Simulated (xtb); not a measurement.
## Frequency calculation, with input and output: C5H5CuFN (part 1 of 2)

System: C5H5CuFN (Cu(py)F).
Method: GFN2-xTB (xtb 6.7.1 later snapshot).

The geometry was optimised with GFN2-xTB.

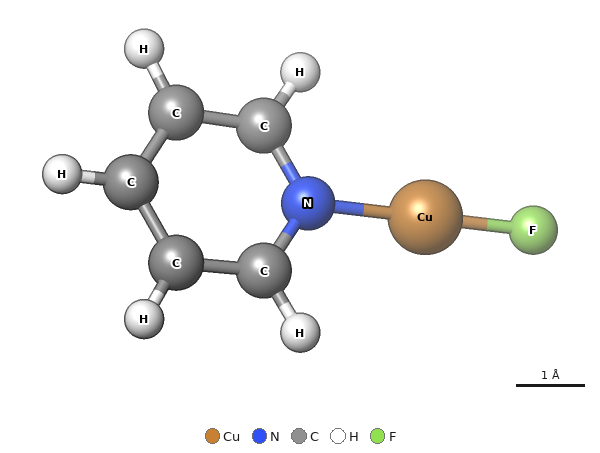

**Figure 1.** The structure as given in the input (ball-and-stick view, seen at a tilt). Sticks mark near contacts. Bond lengths as drawn: Cu–F 1.70 Å, Cu–N 1.84 Å, C–C 1.38 to 1.39 Å, C–H 1.08 Å and C–N 1.34 Å.

## Input (struc.tmol)
```
$coord
     -0.018462624238      0.015552446006     -5.265721846270  cu
     -0.006859705832      0.004686520789     -1.780915694370  n
      1.463744061613     -1.597555568497     -0.470050476239  c
      1.525216852447     -1.661314927942      2.137110171601  c
      0.012661165035     -0.009883267632      3.500131830771  c
     -1.509985659882      1.648975016348      2.157424727440  c
     -1.467844767303      1.599615369973     -0.450397324543  c
      2.626946080365     -2.867546010552     -1.564201902398  h
      2.745583086469     -2.991209688148      3.082880302453  h
      0.020201172272     -0.015514651483      5.538787271278  h
     -2.723378804504      2.973502954360      3.119597681055  h
     -2.639059224824      2.875671832888     -1.528807332083  h
     -0.028742734356      0.025001076629     -8.475799614172  f
$end
```

## File xcontrol
```
$symmetry
   desy=0.01
$end
```

Command:
```bash
xtb --hess --input xcontrol -- struc.tmol > out.txt
```

## The program's output
```
* xtb version 6.7.1
   ID    Z sym.   atoms
    1   29 cu     1
    2    7 n      2
    3    6 c      3-7
    4    1 h      8-12
    5    9 f      13

           -------------------------------------------------
          |                Calculation Setup                |
           -------------------------------------------------

          program call               : xtb --hess --input xcontrol -- struc.tmol
          coordinate file            : struc.tmol
          omp threads                :                     1

           -------------------------------------------------
          |                 G F N 2 - x T B                 |
           -------------------------------------------------

      * Hamiltonian:
        H0-scaling (s, p, d)           1.850000    2.230000    2.230000
        zeta-weighting                 0.500000
      * Dispersion:
        s8                             2.700000
        a1                             0.520000
        a2                             5.000000
        s9                             5.000000
      * Repulsion:
        kExp                           1.500000    1.000000
        rExp                           1.000000
      * Coulomb:
        alpha                          2.000000
        third order                    shell-resolved
        anisotropic                    true
        a3                             3.000000
        a5                             4.000000
        cn-shift                       1.200000
        cn-exp                         4.000000
        max-rad                        5.000000

          ...................................................
          :                      SETUP                      :
          :.................................................:
          :  # basis functions                  43          :
          :  # atomic orbitals                  42          :
          :  # shells                           22          :
          :  # electrons                        48          :
          :  max. iterations                   250          :
          :  Hamiltonian                  GFN2-xTB          :
          :  restarted?                      false          :
          :  GBSA solvation                  false          :
          :  PC potential                    false          :
          :  electronic temp.          300.0000000     K    :
          :  accuracy                    1.0000000          :
          :  -> integral cutoff          0.2500000E+02      :
          :  -> integral neglect         0.1000000E-07      :
          :  -> SCF convergence          0.1000000E-05 Eh   :
          :  -> wf. convergence          0.1000000E-03 e    :
          :  Broyden damping             0.4000000          :
          :  net charge                          0          :
          :  unpaired electrons                  0          :
          ...................................................

 iter      E             dE          RMSdq      gap      omega  full diag
   1    -25.0669078 -0.250669E+02  0.505E+00    4.06       0.0  T
   2    -25.1249766 -0.580689E-01  0.291E+00    1.77       1.0  T
   3    -25.1198532  0.512344E-02  0.122E+00    0.72       1.0  T
   4    -25.1240387 -0.418554E-02  0.919E-01    1.57       1.0  T
   5    -25.1298348 -0.579607E-02  0.351E-01    1.13       1.0  T
   6    -25.1298895 -0.546550E-04  0.200E-01    0.98       1.0  T
   7    -25.1300232 -0.133768E-03  0.719E-02    0.99       1.0  T
   8    -25.1300513 -0.280280E-04  0.382E-02    1.00       1.0  T
   9    -25.1300565 -0.519815E-05  0.224E-02    1.03       1.2  T
  10    -25.1300616 -0.517880E-05  0.766E-03    1.02       3.6  T
  11    -25.1300617 -0.419448E-07  0.209E-03    1.02      13.3  T
  12    -25.1300617  0.330142E-08  0.164E-03    1.02      16.9  T
  13    -25.1300617 -0.147379E-07  0.738E-04    1.02      37.6  T
  14    -25.1300617 -0.722403E-08  0.159E-04    1.02     174.1  T

   *** convergence criteria satisfied after 14 iterations ***

         #    Occupation            Energy/Eh            Energy/eV
      -------------------------------------------------------------
         1        2.0000           -0.7130620             -19.4034
       ...           ...                  ...                  ...
        18        2.0000           -0.3997925             -10.8789
        19        2.0000           -0.3996626             -10.8754
        20        2.0000           -0.3494756              -9.5097
        21        2.0000           -0.3494531              -9.5091
        22        2.0000           -0.3479039              -9.4669
        23        2.0000           -0.3458570              -9.4112
        24        2.0000           -0.3354021              -9.1268 (HOMO)
        25                         -0.2979105              -8.1066 (LUMO)
        26                         -0.2757101              -7.5025
        27                         -0.1556442              -4.2353
        28                         -0.0257359              -0.7003
        29                         -0.0097150              -0.2644
       ...                                ...                  ...
        42                          0.6246918              16.9987
      -------------------------------------------------------------
                  HL-Gap            0.0374916 Eh            1.0202 eV
             Fermi-level           -0.3166563 Eh           -8.6167 eV

 SCC (total)                   0 d,  0 h,  0 min,  0.008 sec
 SCC setup                      ...        0 min,  0.000 sec (  0.833%)
 Dispersion                     ...        0 min,  0.000 sec (  0.668%)
 classical contributions        ...        0 min,  0.000 sec (  0.095%)
 integral evaluation            ...        0 min,  0.001 sec ( 12.299%)
 iterations                     ...        0 min,  0.005 sec ( 60.869%)
 molecular gradient             ...        0 min,  0.002 sec ( 24.305%)
 printout                       ...        0 min,  0.000 sec (  0.792%)

         :::::::::::::::::::::::::::::::::::::::::::::::::::::
         ::                     SUMMARY                     ::
         :::::::::::::::::::::::::::::::::::::::::::::::::::::
         :: total energy             -24.843344305174 Eh    ::
         :: gradient norm              0.000041380251 Eh/a0 ::
         :: HOMO-LUMO gap              1.020198858190 eV    ::
         ::.................................................::
         :: SCC energy               -25.130060612515 Eh    ::
         :: -> isotropic ES            0.052748394273 Eh    ::
         :: -> anisotropic ES         -0.000482576776 Eh    ::
         :: -> anisotropic XC          0.009744055918 Eh    ::
         :: -> dispersion             -0.009996228612 Eh    ::
         :: repulsion energy           0.286716307341 Eh    ::
         :: add. restraining           0.000000000000 Eh    ::
         :: total charge               0.000000000000 e     ::
         :::::::::::::::::::::::::::::::::::::::::::::::::::::

           -------------------------------------------------
          |                Numerical Hessian                |
           -------------------------------------------------
step length          :   0.00500
SCC accuracy         :   0.30000
Hessian scale factor :   1.00000
frozen atoms in %    :   0.00000    0
RMS gradient         :   0.00004
estimated CPU  time      0.01 min

writing file <hessian>, containing the non-mass-weighted Hessian matrix in atomic units (Eₕ/Bohr²).

 projected vibrational frequencies (cm⁻¹)
eigval :       -0.00    -0.00    -0.00    -0.00    -0.00     0.00
eigval :       40.68    78.86   116.97   194.45   208.99   349.72
eigval :      365.02   536.15   612.78   624.07   670.18   715.92
eigval :      878.48   900.52   919.01   927.55   993.79  1068.93
eigval :     1096.92  1100.37  1162.42  1206.53  1280.14  1282.63
eigval :     1401.88  1429.14  1531.12  1572.02  3090.77  3090.90
eigval :     3095.69  3108.95  3111.93
           -------------------------------------------------
          |                Property Printout                |
           -------------------------------------------------

    * Orbital Energies and Occupations

         #    Occupation            Energy/Eh            Energy/eV
      -------------------------------------------------------------
         1        2.0000           -0.7130616             -19.4034
       ...           ...                  ...                  ...
        12        2.0000           -0.5214531             -14.1895
        13        2.0000           -0.4807537             -13.0820
        14        2.0000           -0.4769236             -12.9778
        15        2.0000           -0.4599840             -12.5168
        16        2.0000           -0.4522321             -12.3059
        17        2.0000           -0.4140741             -11.2675
        18        2.0000           -0.3997899             -10.8788
        19        2.0000           -0.3996600             -10.8753
        20        2.0000           -0.3494719              -9.5096
        21        2.0000           -0.3494494              -9.5090
        22        2.0000           -0.3479006              -9.4669
        23        2.0000           -0.3458532              -9.4111
        24        2.0000           -0.3353986              -9.1267 (HOMO)
        25                         -0.2979115              -8.1066 (LUMO)
        26                         -0.2757116              -7.5025
        27                         -0.1556457              -4.2353
        28                         -0.0257336              -0.7002
        29                         -0.0097129              -0.2643
        30                          0.0488764               1.3300
        31                          0.0816576               2.2220
        32                          0.1209128               3.2902
        33                          0.1209187               3.2904
        34                          0.1405113               3.8235
        35                          0.1571189               4.2754
       ...                                ...                  ...
        42                          0.6246921              16.9987
      -------------------------------------------------------------
                  HL-Gap            0.0374872 Eh            1.0201 eV
             Fermi-level           -0.3166550 Eh           -8.6166 eV

     #   Z          covCN         q      C6AA      α(0)
     1  29          1.547     0.227   145.705    27.486
     2   7          2.640    -0.101    23.237     7.159
     3   6          2.913     0.047    26.950     8.513
     4   6          2.916    -0.027    28.673     8.781
     5   6          2.924    -0.009    28.234     8.714
     6   6          2.916    -0.027    28.673     8.781
     7   6          2.913     0.047    26.950     8.513
     8   1          0.926     0.066     2.130     2.282
     9   1          0.926     0.059     2.205     2.322
    10   1          0.926     0.057     2.237     2.339
    11   1          0.926     0.059     2.205     2.322
    12   1          0.926     0.066     2.130     2.282
    13   9          0.700    -0.465    14.383     4.478

 Mol. C6AA /au·bohr⁶  :       2901.419885
 Mol. C8AA /au·bohr⁸  :      96868.316444
 Mol. α(0) /au        :         93.971667

Wiberg/Mayer (AO) data.
largest (>0.10) Wiberg bond orders for each atom

 ---------------------------------------------------------------------------
     #   Z sym  total        # sym  WBO       # sym  WBO       # sym  WBO
```

The xtb run behind this (13 atoms in its input) took 0.42 s (wall time) on one thread of Arm Neoverse V2. The host was shared with other jobs.
